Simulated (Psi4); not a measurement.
**wB97X-V/cc-pVDZ run of C2H6B− (SMILES [BH3-]C=C)**

What is the vertical ionisation energy of C2H6B− at wB97X-V/cc-pVDZ? 

Program for the calculation: Psi4 1.11.

2 further runs of the same task are left out: 2 set aside as unsound or not needed.

### Step 1. Starting point

C2H6B−: 9 atoms, total charge -1, spin state singlet. SMILES: `[BH3-]C=C`. The shape is that of a GFN2-xTB optimisation.

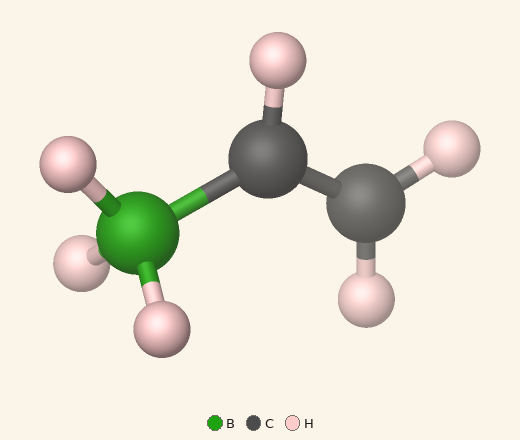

The structure, seen from a chosen angle (boron green, carbon dark grey, hydrogen pink).

### Step 2. A single-point energy at wB97X-V/cc-pVDZ

File calc.dat:

```
memory 1600 mb

molecule mol {
  -1 1
  B     -0.629450     0.770260    -0.695580
  C      0.561290    -0.121590    -0.051130
  C      0.475920    -0.957440     0.973350
  H     -1.515350     0.037540    -1.123250
  H     -0.196360     1.453510    -1.621580
  H     -1.107230     1.511780     0.156690
  H      1.558120    -0.038670    -0.502980
  H     -0.460650    -1.116340     1.494340
  H      1.313720    -1.539040     1.370140
  units angstrom
  symmetry c1
}

set basis cc-pVDZ
set puream true
set e_convergence 1e-09
set d_convergence 1e-08
set scf_type pk
set dft_radial_points 99
set dft_spherical_points 590

energy("wb97x-v")
print_variables()
```

Command:

```console
psi4 -n 1 calc.dat calc.out
```

calc.out:

```text
[...]
  Running in c1 symmetry.
[...]
  Nuclear repulsion =   62.573911424317970
[...]
  Multiplicity = 1
[...]
  Nalpha       = 12
  Nbeta        = 12
[...]
    Number of basis functions: 72
[...]
   @RKS iter   1:  -104.41399346535799   -7.33220e-01   7.65253e-03 DIIS/ADIIS
[...]
   @RKS iter  11:  -104.62160824622320   -3.46745e-12   4.09688e-09 DIIS
[...]
    Orbital Energies [Eh]
    ---------------------
    Doubly Occupied:
       1A    -10.072325     2A    -10.062075     3A     -6.553727
       4A     -0.682333     5A     -0.491309     6A     -0.393422
       7A     -0.348054     8A     -0.285282     9A     -0.206875
      10A     -0.175194    11A     -0.158880    12A     -0.129827
[...]
  @RKS Final Energy:  -104.62160824622320
   => Energetics <=
    Nuclear Repulsion Energy =             62.5739114243179699
    One-Electron Energy =                -267.7030602932486545
    Two-Electron Energy =                 111.9838516757277063
    DFT Exchange-Correlation Energy =     -11.5706797213217634
    Empirical Dispersion Energy =           0.0000000000000000
    VV10 Nonlocal Energy =                  0.0943686683015365
    Total Energy =                       -104.6216082462232038
[...]
 Multipole Moments:
 ------------------------------------------------------------------------------------
     Multipole            Electronic (a.u.)      Nuclear  (a.u.)        Total (a.u.)
 ------------------------------------------------------------------------------------
 L = 1.  Multiply by 2.5417464519 to convert [e a0] to [Debye]
 Dipole X            :          1.5121888           -0.3628823            1.1493065
 Dipole Y            :         -1.1650361            0.0278860           -1.1371501
 Dipole Z            :          0.8606516            0.0890295            0.9496811
 Magnitude           :                                                    1.8750760
[...]
```

Wall time 4 min (1 thread of Intel Xeon Platinum 8259CL at 2.50GHz (Skylake/Cascade Lake), shared host); peak memory 0.83 GiB.

### Step 3. Doublet neutral C2H6B, same level

File c2h6b.xyz:

```xyz
9
C2H6B
B     -0.629450     0.770260    -0.695580
C      0.561290    -0.121590    -0.051130
C      0.475920    -0.957440     0.973350
H     -1.515350     0.037540    -1.123250
H     -0.196360     1.453510    -1.621580
H     -1.107230     1.511780     0.156690
H      1.558120    -0.038670    -0.502980
H     -0.460650    -1.116340     1.494340
H      1.313720    -1.539040     1.370140
```

File run.py:

```python
import psi4

psi4.set_memory(1600000000)
psi4.set_num_threads(1)
psi4.core.set_output_file('c2h6b.out', False)

with open('c2h6b.xyz') as f:
    atoms = ''.join(f.readlines()[2:])
molecule = psi4.geometry('0 2\n' + atoms + 'symmetry c1')

psi4.set_options({
    'basis': 'cc-pVDZ',
    'reference': 'uks',
    'puream': True,
    'e_convergence': 1e-09,
    'd_convergence': 1e-08,
    'scf_type': 'pk',
    'dft_radial_points': 99,
    'dft_spherical_points': 590,
    'maxiter': 200,
})

E, wfn = psi4.energy('wb97x-v', molecule=molecule, return_wfn=True)
print(f'total energy {E:.8f} hartree = {E * 27.211386:.5f} eV')
```

Command:

```console
python run.py
```

c2h6b.out:

```text
[...]
  Running in c1 symmetry.
[...]
  Nuclear repulsion =   62.573911424317970
[...]
  Multiplicity = 2
[...]
  Nalpha       = 12
  Nbeta        = 11
[...]
    Number of basis functions: 72
[...]
   @UKS iter   1:  -104.39727618381610   -7.16503e-01   5.11851e-03 ADIIS/DIIS
[...]
   @UKS iter  18:  -104.49101892014025   -4.50484e-12   4.52940e-09 DIIS
[...]
   @S^2 Observed:                7.688550516E-01
[...]
    Orbital Energies [Eh]
    ---------------------
    Alpha Occupied:
       1A    -10.348603     2A    -10.318943     3A     -6.795291
       4A     -0.951239     5A     -0.735422     6A     -0.643572
       7A     -0.596578     8A     -0.532464     9A     -0.472182
      10A     -0.415973    11A     -0.403180    12A     -0.388086
    Alpha Virtual:
      13A      0.057987    14A      0.144756    15A      0.175618
      16A      0.201041    17A      0.233500    18A      0.255176
      19A      0.265277    20A      0.281118    21A      0.348881
      22A      0.376836    23A      0.448710    24A      0.488346
      25A      0.515553    26A      0.557159    27A      0.564876
[...]
  @UKS Final Energy:  -104.49101892014025
   => Energetics <=
    Nuclear Repulsion Energy =             62.5739114243179699
    One-Electron Energy =                -261.9836763181557444
    Two-Electron Energy =                 106.2593485586389477
    DFT Exchange-Correlation Energy =     -11.4322426354241440
    Empirical Dispersion Energy =           0.0000000000000000
    VV10 Nonlocal Energy =                  0.0916400504827286
    Total Energy =                       -104.4910189201402488
[...]
 Multipole Moments:
 ------------------------------------------------------------------------------------
     Multipole            Electronic (a.u.)      Nuclear  (a.u.)        Total (a.u.)
 ------------------------------------------------------------------------------------
 L = 1.  Multiply by 2.5417464519 to convert [e a0] to [Debye]
 Dipole X            :          0.9877992           -0.3628823            0.6249169
 Dipole Y            :         -0.9752034            0.0278860           -0.9473173
 Dipole Z            :          0.7968661            0.0890295            0.8858957
 Magnitude           :                                                    1.4397022
[...]
```

On the terminal:

```text
total energy -104.49101892 hartree = -2843.34545 eV
```

Wall time 6.4 min (1 thread of Intel Xeon Platinum 8259CL at 2.50GHz (Skylake/Cascade Lake), shared host); peak memory 0.84 GiB.

### Step 4. Results

At wB97X-V/cc-pVDZ:

```
                                                             quantity          value
                                         singlet C2H6B−: total energy  -104.62161 Eh
                                          singlet C2H6B−: HOMO energy       -3.53 eV
                                          singlet C2H6B−: LUMO energy        8.33 eV
singlet C2H6B−: HOMO–LUMO gap (to an unbound level, set by the basis)       11.86 eV
                                  doublet neutral C2H6B: total energy  -104.49102 Eh
                                 doublet neutral C2H6B: dipole moment         3.66 D
            doublet neutral C2H6B: HOMO energy (highest over α and β)      -10.31 eV
             doublet neutral C2H6B: LUMO energy (lowest over α and β)       -3.58 eV
                                          doublet neutral C2H6B: ⟨S²⟩          0.769
                  vertical detachment energy (to the doublet neutral)       3.554 eV
```

What this shows: The vertical ionisation energy comes to 3.55 eV (343 kJ/mol). The negative HOMO energy of the first species, 3.53 eV, lies 0.02 eV below that difference.
